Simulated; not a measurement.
Run report: AcSi2, single-point calculation

- system: AcSi2 (P6/mmm, 3 atoms in the cell)
- method: DFT, PBE, plane waves, PAW

The structure was built on a prototype by a generator; it need not be a known phase. The run did not end well. Figures and captions count atoms from 1; the log counts them from 0 in places.

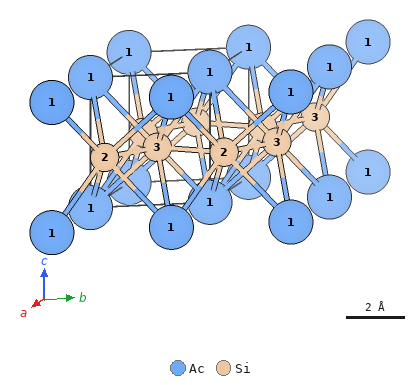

**Figure 1.** The structure as given in the input (ball-and-stick view of the cell of the calculation, set on other vectors, repeated 2 × 2 × 1, seen slightly off an axis; atoms are numbered from 1 in the order of the input).

Outcome:

- outcome: stopped at the time limit
- space group (tolerance 0.01 Å): P6/mmm (191)
- hardware: 2 threads of Arm Neoverse V2, 24 GiB of memory available, shared host
- wall time: 1.7 min (CPU time 3.4 min)
- peak memory: 1.2 GiB

Diagnosis:

Settings chosen away from the usual ones: scf.lower_state_search set to full. The run was cut off by its time limit, so the output is incomplete. Warnings of the run: the k-point mesh lowers the symmetry that the run can use.

Input:
```yaml
crystal:
  lattice:
    - [4.2185570056, 0.0, 0.0]
    - [-2.1092785028, 5.8828650706, 0.0]
    - [2.1092785028, 2.2688209311, 2.8634976846]
  atoms:
    - { symbol: Ac, position: [0.0, 0.0, 0.0] }
    - { symbol: Si, position: [0.8333333333, 0.5, 0.8333333333] }
    - { symbol: Si, position: [0.1666666667, 0.5, 0.1666666667] }
basis:
  ecutwfc: 600
  ecutrho_ratio: 5
kpoints:
  mp_grid: { grid: [9, 6, 12] }
hamiltonian:
  xc: pbe
scf:
  occupations: { method: gaussian, width: 0.1 }
  lower_state_search: full
output:
  forces: true
  eigenvalues: true
  stress: true
```

Run as:
```bash
dft run input.yaml --threads 2 --pin off --max-ram 5632MiB --backend cpu --events-out ev --progress --plain --runs-dir out
```

The program's output:
```
Warning: crystal.symmetry: narrowed to the stabiliser of the k-point mesh — unitary ops 24 → 2; excluded 22 operations that carry a point of the 9×6×12 mesh (shift [0, 0, 0]) off the mesh (the run samples exactly the mesh kpoints.mp_grid names, as under crystal.symmetry.detect: false, and its converged state has the mesh's symmetry, not the crystal's; ε∞, the Born charges and the force constants of a linear response (`dielectric:` by the response, `phonons.method: dfpt`) are averaged over those of the crystal's operations that the state keeps within a tolerance, where `mesh_tensors`, `unaveraged_element` or `gamma_mean_max_change_ev_ang2` stands beside them; a row that `dielectric.field_direction` solves alone is averaged likewise, with nothing beside; a Γ-centred mesh of equal divisions is mapped onto itself by every operation and keeps the whole group, as does a half-shifted one under kpoints.further_shifts: images)
the run goes by scf.lower_state_search full: where its kind and settings allow, a search for a lower-energy state can add stability tests and further SCF calculations, which can take many times as long as the SCF (see the manual's entry of the key); standard usually adds fewer, off none
Engine: dft, aarch64-unknown-linux-gnu
Pseudopotentials: kind: paw
Pseudopotential: Ac, paw, valence charge 21, recommended cutoff 590 eV (normal), Ac.paw
Pseudopotential: Si, paw, valence charge 4, recommended cutoff 420 eV (normal), Si.paw
Functional definition: PBE
  parameter kappa = 0.804
  parameter beta = 0.06672455060314922
  exchange = pbe_x(kappa = kappa, mu = beta*pi^2/3)
  correlation = pbe_c(beta = beta)
Crystal: 3 atoms, lattice volume = 71.064 Å³
Basis set: ecut = 600 eV, 2413 PW (Γ), exchange–correlation on 80×120×80 points (8 copies of the dense FFT grid, shifted against one another)
Bands: 19, of which v1, the nominal top of the filled ones, is band 15 counted from 1 (14 counted from 0)
Symmetry: 2 space group operations
k-points: 326 of 648
Non-local potential: Ac, projectors of the file, l = 0: 3, l = 1: 3, l = 2: 3, l = 3: 3
Non-local potential: Si, projectors of the file, l = 0: 2, l = 1: 2, l = 2: 2
PAW form: soft (Blöchl's): semilocal exchange-correlation on the pseudo side does not see the compensation charge
PAW one-centre angular grid: Ac, 590 points (default); XC on 64 Gauss nodes
PAW one-centre angular grid: Si, 110 points (default); XC on 64 Gauss nodes
Initial density: superposition of atomic densities (chi_scale 0.1, normalization cell, long waves kept (reshape's long-wave potential 0.00 eV rms))
Initial wavefunctions: pseudopotential atomic-orbital guess
Functional: x = pbe(κ = 0.804, μ = 0.2195149727645171), c = pbe(β = 0.06672455060314922)
SCF iter   1: F=—  HF=-17307.843664 eV  |F-HF|=—  |Δ(HF+E_count)|=         —  Δρ=1.96e-2  dr2=2.44e-1  ethr=3.10e-3  ⟨swp⟩=9.9  Hψ=42416  notcnv=0
preconditioner: auto → Kerker (q_TF=auto, 2.350 Å⁻¹)  [metal: Δε(μ)=0.003 eV  Ē_g=10.487 eV  σ=0.100 eV  W_gap=0.02  n_scr=20 (ndim 8)  ℏωp=18.2 eV  f_vac=0.000  D(μ)=2.24/eV (n_scr^D=20)]
SCF iter   2: F=—  HF=-17307.819008 eV  |F-HF|=—  |Δ(HF+E_count)|=   2.47e-2  Δρ=1.25e-2  dr2=1.00e-1  ethr=8.43e-4  ⟨swp⟩=1.8  Hψ=9207  notcnv=0  defer=30
SCF iter   3: F=—  HF=-17307.802866 eV  |F-HF|=—  |Δ(HF+E_count)|=   1.61e-2  Δρ=1.13e-3  dr2=1.60e-3  ethr=3.46e-4  ⟨swp⟩=2.4  Hψ=9514  notcnv=0  defer=31
SCF iter   4: F=—  HF=-17307.802695 eV  |F-HF|=—  |Δ(HF+E_count)|=   1.71e-4  Δρ=2.80e-4  dr2=7.70e-5  ethr=5.50e-6  ⟨swp⟩=2.1  Hψ=7374  notcnv=0  defer=30
SCF iter   5: F=—  HF=-17307.802700 eV  |F-HF|=—  |Δ(HF+E_count)|=   5.66e-6  Δρ=5.88e-5  dr2=1.97e-6  ethr=2.65e-7  ⟨swp⟩=2.0  Hψ=7932  notcnv=0  defer=51
SCF iter   6: F=—  HF=-17307.802701 eV  |F-HF|=—  |Δ(HF+E_count)|=   9.38e-7  Δρ=1.43e-5  dr2=1.46e-7  ethr=6.78e-9  ⟨swp⟩=2.2  Hψ=9167  notcnv=0  defer=52
SCF iter   7: F=-17307.802701 eV  HF=-17307.802701 eV  |F-HF|=3.13e-10  |Δ(HF+E_count)|=   5.61e-8  Δρ=2.20e-6  dr2=3.89e-9  ethr=3.45e-10  ⟨swp⟩=8.3  Hψ=33782  notcnv=0
SCF 1 converged in 7 iterations: F = -17307.802701 eV  dr2 = 3.89e-9
  greatest PAW one-centre occupation: 0.994 electrons in one spin orbital (limit 2), on the Ac atom at site 0 (counted from 0), in its partial waves of l = 2
Symmetry: 1 space group operations
k-points: 326 of 648 (time reversal used)
Initial density: read from a saved state, or passed on in memory by an earlier SCF of this step, an earlier step, the calling program or the single point that the run made first
iter 1 solved again at ethr=1.50e-7 eV; its pass at ethr=3.10e-3 eV (dr2=4.35e-5 eV) is discarded
SCF iter   1: F=—  HF=-17307.802701 eV  |F-HF|=—  |Δ(HF+E_count)|=         —  Δρ=2.12e-6  dr2=3.35e-9  ethr=1.50e-7  ⟨swp⟩=4.5  Hψ=63299  notcnv=0
eigensolver tolerance schedule: the retry pair's looser diagonalisation over-reported the residual by 12981.99 of it (diagonalisation noise at 1.69 of the residual, at the tolerance the schedule requests for it); recorded, not acted on — ethr = c·dr2/N_el stays at c = 1.0e-1
preconditioner: auto → Kerker (q_TF=auto, 2.350 Å⁻¹)  [metal: Δε(μ)=0.003 eV  Ē_g=10.500 eV  σ=0.100 eV  W_gap=0.02  n_scr=20 (ndim 8)  ℏωp=18.2 eV  f_vac=0.000  D(μ)=2.18/eV (n_scr^D=20)]
SCF iter   2: F=-17307.802701 eV  HF=-17307.802701 eV  |F-HF|=2.36e-10  |Δ(HF+E_count)|=   4.55e-8  Δρ=1.52e-6  dr2=2.00e-9  ethr=1.16e-11  ⟨swp⟩=4.5  Hψ=21142  notcnv=0
SCF 2 converged in 2 iterations: F = -17307.802701 eV  dr2 = 2.00e-9
Step cancelled. What follows is not a result of the run: it is the report of the last solve that finished, which converged after 2 SCF iterations.
Free energy (F): -17307.802701 eV
Harris-Foulkes:  -17307.802701 eV  (|F-HF|=2.36e-10)
Internal energy: -17307.791777 eV  (E = F + TS)
E sigma→0 (E₀):  -17307.797239 eV
Entropy (-TS):   -0.010924 eV (-3.641 meV/atom)
Fermi energy:    12.126113 eV
--- Per-component energies (eV) ---
  E_band       = -597.482966
  E_kinetic    = 478.193880
  E_local      = -3558.454557  (includes V_loc(G=0)·N_el)
  E_nonlocal   = 682.067431
  E_hartree    = 1280.071748
  E_xc         = -729.584655
  E_vxc        = -317.803469  (∫ρ·V_xc dr)
  E_paw        = -12676.212791  (= ΣΔE_a)
  E_vpaw       = -441.628787  (= ΣTr[D̂ρ^β])
  E_aug_tail   = 0.000668  (compensation charges beyond the density's cutoff)
  E_ewald      = -2783.873502
  E_smearing   = -0.010924  (= −TS)
  E_closure    = 0.000000  (closes the sum)
  Σ components = -17307.802701   (vs F -17307.802701, Δ=0.00e0)
End of that report.
Error: SIGTERM received: cancelled by the caller after 4 completed passes of a stability check
```
